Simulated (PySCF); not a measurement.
# CH₆CuOP (Cu(PH3)(OMe)): what the fields show

Input file:

```
{"job": {"kind": "uv", "xc": "CAM-B3LYP", "basis": "def2-SVPD", "ip": false, "nstates": 15}, "charge": 0, "multiplicity": 1}
Cu     0.019701    -0.479101     0.249179
P      0.059242    -0.643279     2.391187
H      0.969821     0.160421     3.126660
H      0.356601    -1.885943     3.010983
H     -1.109842    -0.333682     3.136175
O     -0.011422    -0.440278    -1.530981
C     -0.033896     0.635109    -2.380293
H     -0.953143     1.263816    -2.301353
H      0.006660     0.304766    -3.441608
H      0.820927     1.341422    -2.255538
```

Run with:

```sh
OMP_NUM_THREADS=1 python probes_run.py task.json out
```

Geometry: PBE0-D3(BJ)/def2-SVP.

These are results of PySCF, CAM-B3LYP/def2-SVPD, SCF density, gas phase, not measurements.

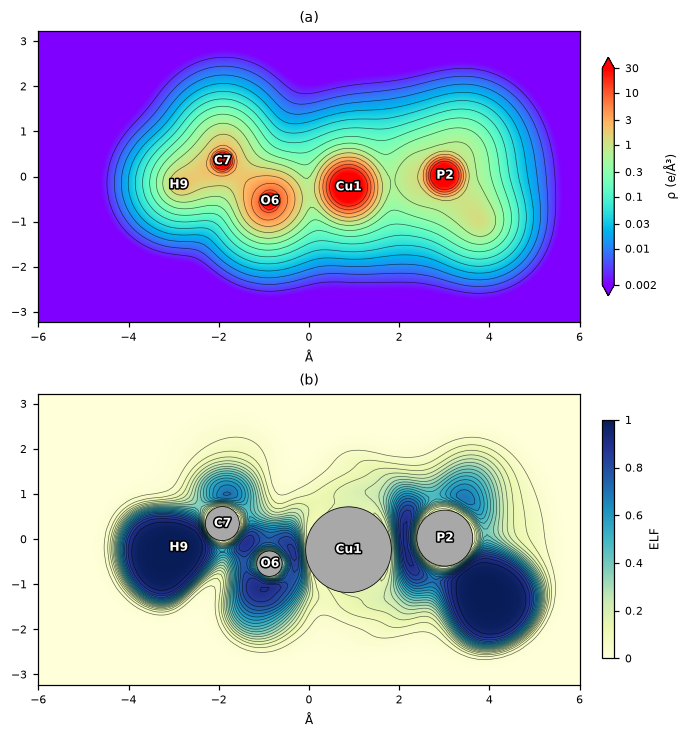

Figure 1. (a) electron density; (b) electron localisation function on the plane of atoms Cu1, O6 and C7. Grey discs cover the atomic cores in the ELF map.

### What do the fields say about this system?

The plane passes through Cu, P, O, C and H nuclei. C–O (1.37 Å): the density is about 2.2 e/Å³ at the midpoint, with its minimum of 1.9 e/Å³ about 0.5 Å from C; the ELF peaks at about 0.90 between the atoms, as expected for a polar covalent bond. Cu–O (1.78 Å): ρ at the midpoint is about 0.85 e/Å³; the ELF peaks at about 0.85 in the valence shell of O, 0.6 Å from its nucleus, and is about 0.15 at the midpoint. Cu–P (2.15 Å): ρ is about 0.66 e/Å³ halfway; the ELF peaks at about 0.90 between the atoms. C–H (1.11 Å): ρ at the midpoint is about 1.9 e/Å³; the ELF climbs to about 1 towards the hydrogen, as it does in any bond to H; an ordinary covalent bond to hydrogen.

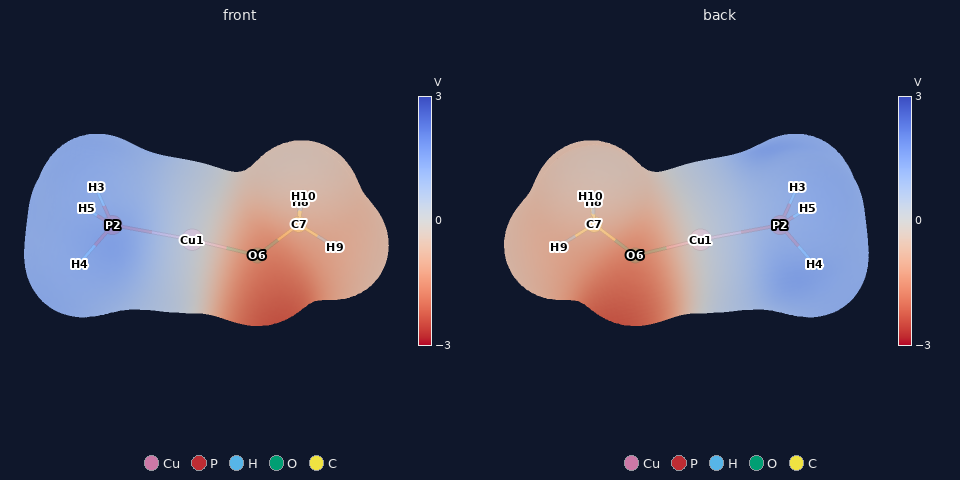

Figure 2. The molecular electrostatic potential painted on the density surface at 0.001 e/bohr³, seen from the front and from behind; the colour scale runs from red (negative) to blue (positive).

### Where is the surface potential most negative and most positive?

The most negative region (about −2.3 V, or −53 kcal/mol for a unit charge) lies over O6, the most positive (about +1.5 V, or +35 kcal/mol for a unit charge) over P2. O6 is a likely acceptor of a hydrogen bond.

Run time: the TDDFT CAM-B3LYP/def2-SVPD run behind this (10 atoms in its input) took 35 s of wall time on one thread of Arm Neoverse V1, with a peak memory of 0.83 GiB. The host was shared with other jobs, which can slow a run.
